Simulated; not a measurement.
# Geometry relaxation, with input and output: SiH₅SF

- system: SiH₅SF
- method: RKS LDA/6-31G*

The input holds or restrains some coordinates. It belongs to a series of runs on one base structure; here: pulled along the bonds that form and break, towards end A.

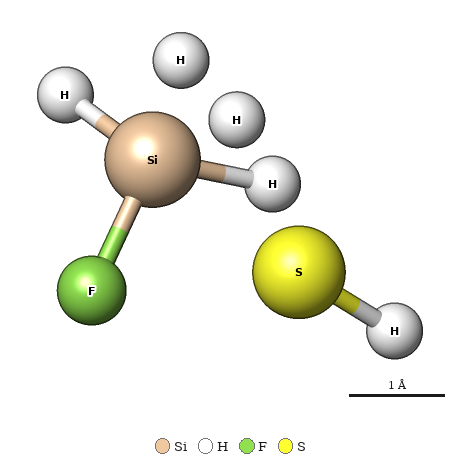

Fig. 1: The starting structure (ball-and-stick view, seen at a tilt). Bond lengths as drawn: F–Si 1.59 Å, H–S 1.40 Å and H–Si 1.46 Å.

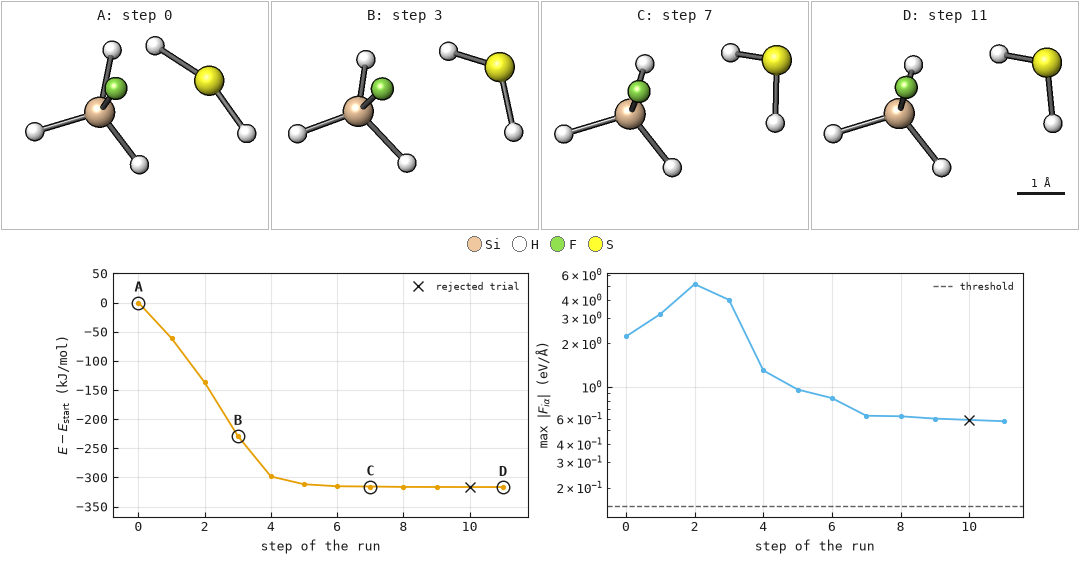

Fig. 2: Frames of the restrained relaxation (ball-and-stick view, seen at a tilt) above the curves, on which the letters mark them (the first geometry is step 0 here and step 1 in the log).

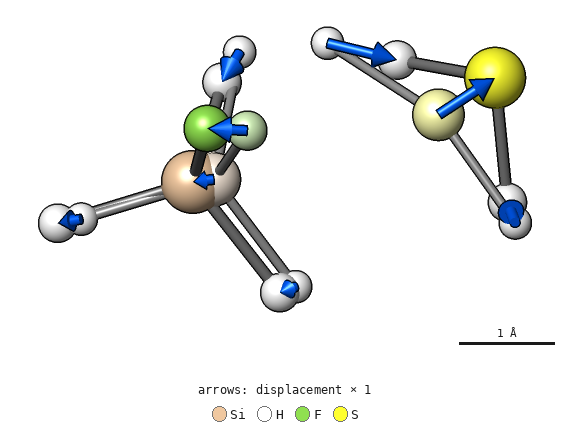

Fig. 3: Start (faint) and end (solid) with the displacements as blue arrows, at true length (ball-and-stick view, seen at a tilt). The two geometries are laid on each other by the best rigid fit. The atom that moves furthest after the best rigid fit is H8 (0.77 Å). By element the largest moves are H 0.77 Å, S 0.71 Å, F 0.43 Å, Si 0.23 Å. Among the contacts that change: S6–H8 1.770 → 1.387 Å, Si1–H2 1.810 → 1.477 Å, Si1–H3 1.460 → 1.500 Å, S6–H7 1.400 → 1.367 Å. Among the angles that change: H7–S6–H8 140.7° → 91.5°. The energy falls by 316.4 kJ/mol in 11 geometry steps. The largest force component goes from 2.2 to 0.58 eV/Å. The line search rejected the trial step at point 10 (counted from 0) and went back. (Atoms are counted from 1 in the order of the input.)

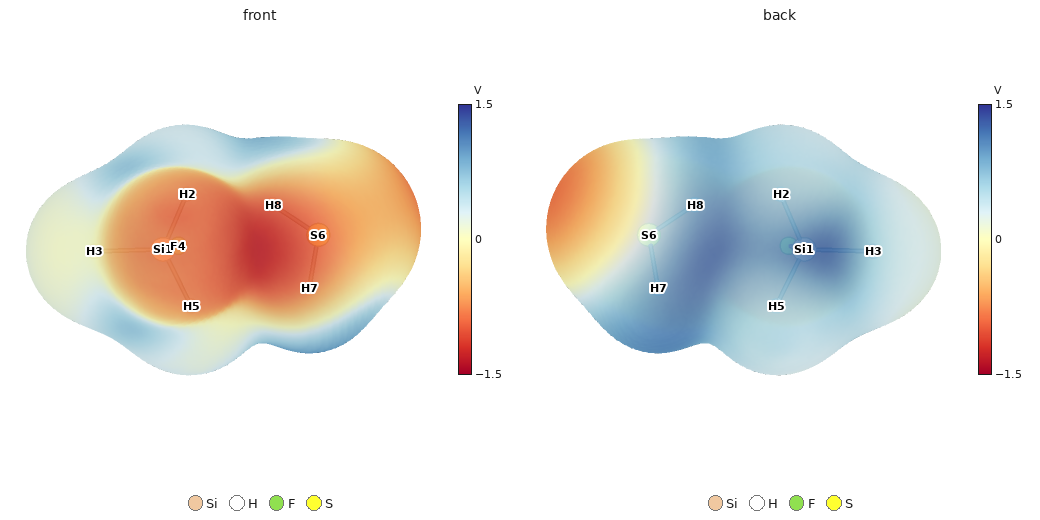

Fig. 4: The electrostatic potential painted on the density surface at 0.001 e/bohr³, seen face on and from behind; red is negative and blue positive.

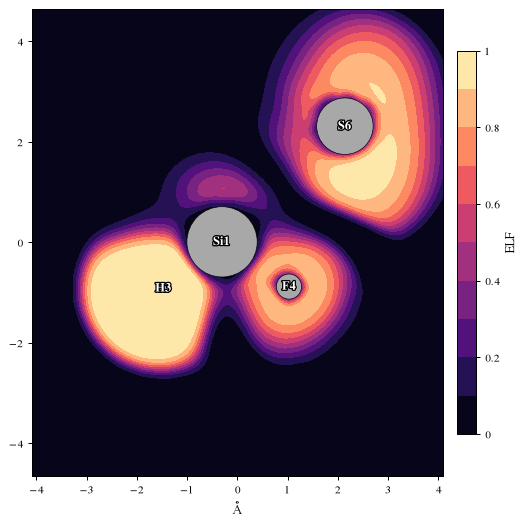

Fig. 5: Electron localisation function on the plane of atoms H3, Si1 and F4. Grey discs, where drawn, cover atomic cores. Atoms in the plane: Si, H, F and S. Si–F (1.60 Å): the ELF peaks at about 0.85 between the atoms. Si–H (1.50 Å): the ELF climbs to about 1 towards the hydrogen, as it does in any bond to H.

These pictures come from the run below.

Input file:
```yaml
crystal:
  periodic: [false, false, false]
  atoms:
    - { symbol: Si, position_ang: [0.0, 0.0, 0.0] }
    - { symbol: H, position_ang: [0.0, 0.0, 1.81] }
    - { symbol: H, position_ang: [1.3768, 0.0, -0.4862] }
    - { symbol: F, position_ang: [-0.7489, 1.2974, -0.5295] }
    - { symbol: H, position_ang: [-0.6877, -1.1914, -0.4862] }
    - { symbol: S, position_ang: [-2.3345, 0.0074, 0.7757] }
    - { symbol: H, position_ang: [-3.0926, -0.8639, -0.0155] }
    - { symbol: H, position_ang: [-0.9511, 0.003, 1.8802] }
basis:
  gaussian: { orbitals: "6-31G*" }
hamiltonian:
  xc: lda
relax:
  f_tol: 0.15
  max_steps: 25
  restrain:
    - { distance: [0, 5], at: 3.36, k: 30.0 }
    - { distance: [7, 1], at: 1.86, k: 30.0 }
    - { distance: [0, 1], at: 1.46, k: 30.0 }
    - { distance: [7, 5], at: 1.4, k: 30.0 }
output:
  orbitals: {}
```

Launch command:
```bash
dft run input.yaml --threads 1 --pin off --max-ram 2048MiB --backend cpu --events-out ev --progress --plain --runs-dir out
```

The program's output:
```
The last accepted step is kept in [file] (removed where the run ends without a failure and the disk answers)
Engine: dft, aarch64-unknown-linux-gnu
Functional definition: SPW92
  exchange = slater_x
  correlation = pw_c
776 factors; their error is unknown
mean field evaluation 1: about -21416.9181 eV, gradient 3.5e1 eV
mean field evaluation 2: about -21391.1837 eV, gradient 9.6e1 eV
mean field evaluation 4: about -21419.4632 eV, gradient 9.8e0 eV
mean field evaluation 8: about -21419.8056 eV, gradient 1.5e-1 eV
mean field evaluation 16: about -21419.7500 eV, gradient 7.4e-5 eV
mean field -21419.74996264 eV, -787.1612922992 hartree, gradient 1.9e-5 eV, S^2 0.000000; 0 other end points of the search recorded, 0 dependent functions left out
the calculation of the forces begins
reference -21419.74999372 eV, -787.1612934412 hartree; 22, 22 occupied and 41, 41 virtual orbitals, 776 factors
relax step   1: F+E_penalty+E_count = -21419.74996264 eV  Δ(F+E_penalty+E_count) = +0.000e0 eV  max|allowed force component| = 2.233e0 eV/Å  E_restraint = 28.36423028 eV  max|allowed force component, restraints' pulls added| = 3.641e1 eV/Å  Δτ_max = 0.0000 Å  (26 SCF iters, accepted)
  distance Si 0 - S 5 = 2.4600 Å
  distance H 7 - H 1 = 0.9537 Å
  distance Si 0 - H 1 = 1.8100 Å
  distance H 7 - S 5 = 1.7702 Å
these checks for a lower state are left out or cut short: starts, cluster_reference, orbital_swaps, neighbouring_geometries, increment
776 factors; their error is unknown
mean field -21420.38399842 eV, -787.1845926841 hartree, gradient 9.0e-6 eV, S^2 0.000000; 0 other end points of the search recorded, 0 dependent functions left out
[... from here on the field's lines of each further geometry are left out, up to the last ...]
relax step   2: F+E_penalty+E_count = -21420.38399842 eV  Δ(F+E_penalty+E_count) = -6.340e-1 eV  max|allowed force component| = 3.192e0 eV/Å  E_restraint = 12.91096244 eV  max|allowed force component, restraints' pulls added| = 2.417e1 eV/Å  Δτ_max = 0.1949 Å  (31 SCF iters, accepted)
relax step   3: F+E_penalty+E_count = -21421.16902821 eV  Δ(F+E_penalty+E_count) = -7.850e-1 eV  max|allowed force component| = 5.150e0 eV/Å  E_restraint = 3.74438987 eV  max|allowed force component, restraints' pulls added| = 1.221e1 eV/Å  Δτ_max = 0.1948 Å  (31 SCF iters, accepted)
relax step   4: F+E_penalty+E_count = -21422.12084544 eV  Δ(F+E_penalty+E_count) = -9.518e-1 eV  max|allowed force component| = 4.006e0 eV/Å  E_restraint = 0.49577190 eV  max|allowed force component, restraints' pulls added| = 4.075e0 eV/Å  Δτ_max = 0.1949 Å  (26 SCF iters, accepted)
relax step   5: F+E_penalty+E_count = -21422.84166319 eV  Δ(F+E_penalty+E_count) = -7.208e-1 eV  max|allowed force component| = 1.298e0 eV/Å  E_restraint = 0.02337262 eV  max|allowed force component, restraints' pulls added| = 1.948e0 eV/Å  Δτ_max = 0.1912 Å  (27 SCF iters, accepted)
relax step   6: F+E_penalty+E_count = -21422.97943832 eV  Δ(F+E_penalty+E_count) = -1.378e-1 eV  max|allowed force component| = 9.570e-1 eV/Å  E_restraint = 0.00975495 eV  max|allowed force component, restraints' pulls added| = 9.659e-1 eV/Å  Δτ_max = 0.1988 Å  (27 SCF iters, accepted)
relax step   7: F+E_penalty+E_count = -21423.01519389 eV  Δ(F+E_penalty+E_count) = -3.576e-2 eV  max|allowed force component| = 8.341e-1 eV/Å  E_restraint = 0.00974266 eV  max|allowed force component, restraints' pulls added| = 5.313e-1 eV/Å  Δτ_max = 0.0425 Å  (26 SCF iters, accepted)
relax step   8: F+E_penalty+E_count = -21423.02003924 eV  Δ(F+E_penalty+E_count) = -4.845e-3 eV  max|allowed force component| = 6.295e-1 eV/Å  E_restraint = 0.00939429 eV  max|allowed force component, restraints' pulls added| = 2.068e-1 eV/Å  Δτ_max = 0.1450 Å  (25 SCF iters, accepted)
relax step   9: F+E_penalty+E_count = -21423.02673988 eV  Δ(F+E_penalty+E_count) = -6.701e-3 eV  max|allowed force component| = 6.239e-1 eV/Å  E_restraint = 0.00919629 eV  max|allowed force component, restraints' pulls added| = 1.530e-1 eV/Å  Δτ_max = 0.0920 Å  (26 SCF iters, accepted)
relax step  10: F+E_penalty+E_count = -21423.02821262 eV  Δ(F+E_penalty+E_count) = -1.473e-3 eV  max|allowed force component| = 6.012e-1 eV/Å  E_restraint = 0.00887407 eV  max|allowed force component, restraints' pulls added| = 1.235e-1 eV/Å  Δτ_max = 0.0799 Å  (25 SCF iters, accepted)
relax step  11: F+E_penalty+E_count = -21423.02363936 eV  Δ(F+E_penalty+E_count) = +4.573e-3 eV  max|allowed force component| = 5.898e-1 eV/Å  E_restraint = 0.00858056 eV  max|allowed force component, restraints' pulls added| = 5.154e-1 eV/Å  Δτ_max = 0.1981 Å  (26 SCF iters, rejected (line search))
the calculation of the forces begins
reference -21423.02955807 eV, -787.2818152081 hartree; 22, 22 occupied and 41, 41 virtual orbitals, 776 factors
relax step  12: F+E_penalty+E_count = -21423.02952475 eV  Δ(F+E_penalty+E_count) = -1.312e-3 eV  max|allowed force component| = 5.766e-1 eV/Å  E_restraint = 0.00814211 eV  max|allowed force component, restraints' pulls added| = 1.241e-1 eV/Å  Δτ_max = 0.0984 Å  (27 SCF iters, accepted)
  distance Si 0 - S 5 = 3.3659 Å
  distance H 7 - H 1 = 1.8657 Å
  distance Si 0 - H 1 = 1.4772 Å
  distance H 7 - S 5 = 1.3866 Å
776 factors; their error is unknown
mean field -21423.02952475 eV, -787.2818139837 hartree, gradient 7.4e-6 eV, S^2 0.000000; 1 other end points of the search recorded, 0 dependent functions left out
the calculation of the forces begins
reference -21423.02955807 eV, -787.2818152081 hartree; 22, 22 occupied and 41, 41 virtual orbitals, 776 factors
Total energy: -21423.02955807 eV, -787.2818152081 hartree
Atom 0 at     0.208753     0.053974    -0.071370 Å, force     0.188085     0.005218    -0.576640 eV/Å
Atom 1 at     0.131465    -0.014530     1.402243 Å, force     0.114299    -0.011445     0.484920 eV/Å
Atom 2 at     1.649687    -0.051783    -0.476056 Å, force     0.006590    -0.004829    -0.003487 eV/Å
Atom 3 at    -0.358432     1.451788    -0.610518 Å, force    -0.000388     0.011461    -0.000072 eV/Å
Atom 4 at    -0.555785    -1.104146    -0.642059 Å, force     0.004277     0.012692     0.002633 eV/Å
Atom 5 at    -2.923357     0.121938     1.159302 Å, force     0.228683    -0.202408     0.177416 eV/Å
Atom 6 at    -2.893123    -1.043668     0.445258 Å, force    -0.003402     0.108609     0.078509 eV/Å
Atom 7 at    -1.697209    -0.161073     1.741700 Å, force    -0.538144     0.080701    -0.163278 eV/Å
Dipole moment:     0.242935    -0.417775     0.050259 e Å
```

Trajectory as extended XYZ (Å, eV, eV/Å), 12 frames, from step=1 to step=12:
```
8
Properties=species:S:1:pos:R:3:forces:R:3 step=1 energy=-21419.74996
Si    0.0000    0.0000    0.0000   -2.1421  -0.1825   0.4509
H     0.0000    0.0000    1.8100    0.7351   0.1251  -0.6398
H     1.3768    0.0000   -0.4862    1.0610   0.4140   0.1883
F    -0.7489    1.2974   -0.5295    1.7675   1.7645  -1.2448
H    -0.6877   -1.1914   -0.4862    0.8101  -1.1629  -0.1316
S    -2.3345    0.0074    0.7757   -2.2326   0.3499   0.9924
H    -3.0926   -0.8639   -0.0155    0.6180  -0.1403   0.9415
H    -0.9511    0.0030    1.8802   -0.6170  -1.1678  -0.5569
8
Properties=species:S:1:pos:R:3:forces:R:3 step=2 energy=-21420.38400
Si    0.1041    0.0075    0.0113   -3.1917   0.1748   1.2908
H     0.1433    0.0008    1.7229    0.3270   0.0002  -1.4744
H     1.4047    0.0047   -0.4905    2.2973   0.3481  -0.7188
F    -0.7192    1.2933   -0.5299    1.6804   0.2710  -0.2865
H    -0.6703   -1.1936   -0.4818    0.7208  -0.1804   0.4498
S    -2.4681    0.0154    0.8793   -1.5507   1.4440   1.4192
H    -3.0900   -0.8677   -0.0075    1.0927  -0.5744   0.9444
H    -1.1424   -0.0079    1.8446   -1.3759  -1.4832  -1.6245
8
Properties=species:S:1:pos:R:3:forces:R:3 step=3 energy=-21421.16903
Si    0.2124    0.0142    0.0330   -5.1498   0.2125   0.9751
H     0.2611    0.0038    1.6239    0.3087   0.0007  -1.0643
H     1.4479    0.0083   -0.5104    3.3737   0.2223  -1.3932
F    -0.6955    1.2794   -0.5225    1.7784  -0.5719   0.3065
H    -0.6617   -1.1847   -0.4687    1.0607   0.3822   0.5731
S    -2.6022    0.0423    0.9785   -1.2960   1.1711   1.2913
H    -3.0679   -0.8778    0.0072    1.5295  -0.1604   1.0666
H    -1.3320   -0.0330    1.8075   -1.6051  -1.2567  -1.7551
8
Properties=species:S:1:pos:R:3:forces:R:3 step=4 energy=-21422.12085
Si    0.2598    0.0035    0.0389   -4.0061   0.5386  -0.4672
H     0.3185    0.0113    1.5426    0.2472  -0.0228   0.0078
H     1.5271    0.0102   -0.5464    2.0677   0.1010  -0.8628
F    -0.6596    1.2699   -0.5113    1.5282  -0.7656   0.4738
H    -0.6315   -1.1711   -0.4547    0.9423   0.2359   0.4476
S    -2.7599    0.0732    1.0887   -0.7640   0.1018   0.3746
H    -3.0129   -0.8770    0.0394    1.2743   0.5747   1.3367
H    -1.4795   -0.0675    1.7513   -1.2896  -0.7637  -1.3105
8
Properties=species:S:1:pos:R:3:forces:R:3 step=5 energy=-21422.84166
Si    0.2176   -0.0041    0.0062   -1.0125   1.0264  -0.7979
H     0.2802    0.0094    1.4881    0.1513  -0.0404   0.3840
H     1.5818    0.0075   -0.5587    0.3819  -0.0322  -0.1323
F    -0.5850    1.3209   -0.5225    0.7453  -0.7553   0.2824
H    -0.5644   -1.2012   -0.4409    0.1676  -0.1469   0.0229
S    -2.9083    0.1169    1.2010    0.6888  -1.1205  -0.5594
H    -2.8870   -0.8530    0.1362    0.1757   1.0307   1.2548
H    -1.5730   -0.1438    1.6391   -1.2980   0.0382  -0.4545
8
Properties=species:S:1:pos:R:3:forces:R:3 step=6 energy=-21422.97944
Si    0.1875    0.0347   -0.0296    0.0370   0.7343  -0.9570
H     0.1921    0.0581    1.4492    0.0794   0.0186   0.4294
H     1.6101   -0.0480   -0.5088   -0.0501  -0.0342   0.0327
F    -0.4491    1.4009   -0.6435    0.2848  -0.6961   0.3467
H    -0.5708   -1.1704   -0.5025   -0.0036   0.0064   0.0193
S    -2.9283    0.0781    1.2593    0.5538  -0.7848  -0.3921
H    -2.8420   -0.8609    0.2171   -0.0468   0.6272   0.7450
H    -1.6376   -0.2402    1.7072   -0.8544   0.1287  -0.2240
8
Properties=species:S:1:pos:R:3:forces:R:3 step=7 energy=-21423.01519
Si    0.1881    0.0459   -0.0418    0.1646   0.4750  -0.8341
H     0.1639    0.0534    1.4357    0.1133   0.0494   0.4474
H     1.6208   -0.0565   -0.4995   -0.1198   0.0105   0.0396
F    -0.4344    1.4114   -0.6532    0.2156  -0.5313   0.2521
H    -0.5658   -1.1621   -0.5143   -0.0215   0.0243  -0.0241
S    -2.9230    0.0775    1.2543    0.2613  -0.3222  -0.0124
H    -2.8316   -0.8637    0.2582   -0.0626   0.1893   0.2103
H    -1.6561   -0.2534    1.7090   -0.5509   0.1049  -0.0789
8
Properties=species:S:1:pos:R:3:forces:R:3 step=8 energy=-21423.02004
Si    0.1939    0.0466   -0.0755    0.1214   0.1364  -0.6295
H     0.0755    0.0230    1.3944    0.2056   0.0277   0.4852
H     1.6377   -0.0489   -0.4730   -0.0018  -0.0071   0.0236
F    -0.4006    1.4099   -0.6829    0.0574  -0.1098   0.0658
H    -0.5492   -1.1427   -0.6065   -0.0089  -0.0250  -0.0344
S    -2.9059    0.1016    1.2378    0.0840  -0.0878   0.2108
H    -2.7759   -0.8902    0.3122    0.0082  -0.0004   0.0456
H    -1.7135   -0.2468    1.8420   -0.4659   0.0661  -0.1671
8
Properties=species:S:1:pos:R:3:forces:R:3 step=9 energy=-21423.02674
Si    0.1909    0.0442   -0.0655    0.2166   0.0676  -0.6239
H     0.1178    0.0011    1.4078    0.1347   0.0066   0.4932
H     1.6293   -0.0532   -0.4822   -0.0036  -0.0106   0.0090
F    -0.3978    1.4226   -0.6356    0.0088  -0.0421   0.0311
H    -0.5631   -1.1336   -0.6085   -0.0106  -0.0021  -0.0087
S    -2.9246    0.0968    1.2100    0.1319  -0.0512   0.2268
H    -2.7940   -0.9439    0.3429   -0.0086  -0.0276  -0.0006
H    -1.6964   -0.1815    1.7795   -0.4691   0.0594  -0.1268
8
Properties=species:S:1:pos:R:3:forces:R:3 step=10 energy=-21423.02821
Si    0.1999    0.0494   -0.0678    0.2117   0.0169  -0.6012
H     0.1248   -0.0001    1.4058    0.1236   0.0002   0.4885
H     1.6402   -0.0482   -0.4765    0.0079  -0.0015   0.0018
F    -0.3850    1.4309   -0.6308   -0.0002  -0.0061   0.0129
H    -0.5490   -1.1265   -0.6226   -0.0143   0.0091   0.0047
S    -2.9210    0.1112    1.1942    0.1593   0.0212   0.2964
H    -2.8534   -0.9761    0.3857    0.0048  -0.1104  -0.0642
H    -1.6945   -0.1880    1.7605   -0.4930   0.0707  -0.1389
8
Properties=species:S:1:pos:R:3:forces:R:3 step=11 energy=-21423.02364 accepted=F
Si    0.2214    0.0596   -0.0730    0.1910  -0.0429  -0.5614
H     0.1441   -0.0187    1.4009    0.0973  -0.0145   0.4796
H     1.6645   -0.0410   -0.4708    0.0121   0.0009  -0.0096
F    -0.3455    1.4603   -0.6021   -0.0085   0.0444  -0.0111
H    -0.5370   -1.0972   -0.6551    0.0045   0.0247   0.0121
S    -2.9179    0.1429    1.1387    0.2312  -0.5898  -0.0057
H    -2.9752   -1.0845    0.4982    0.0320   0.4839   0.2653
H    -1.6924   -0.1689    1.7117   -0.5598   0.0933  -0.1693
8
Properties=species:S:1:pos:R:3:forces:R:3 step=12 energy=-21423.02953
Si    0.2088    0.0540   -0.0714    0.1881   0.0052  -0.5766
H     0.1315   -0.0145    1.4022    0.1143  -0.0114   0.4849
H     1.6497   -0.0518   -0.4761    0.0066  -0.0048  -0.0035
F    -0.3584    1.4518   -0.6105   -0.0004   0.0115  -0.0001
H    -0.5558   -1.1041   -0.6421    0.0043   0.0127   0.0026
S    -2.9234    0.1219    1.1593    0.2287  -0.2024   0.1774
H    -2.8931   -1.0437    0.4453   -0.0034   0.1086   0.0785
H    -1.6972   -0.1611    1.7417   -0.5381   0.0807  -0.1633
```

Summary:

| quantity | value |
| --- | --- |
| outcome | converged under the restraints of the input |
| total energy | −21423.0296 eV |
| mean-field energy | −21423.0296 eV |
| largest force (length of the vector) at the end, held atoms and coordinates included | 0.607 eV/Å |
| hardware | 1 thread of Arm Neoverse V1, 24 GiB of memory available, shared host |
| wall time | 17 s |
| peak memory | 0.12 GiB |
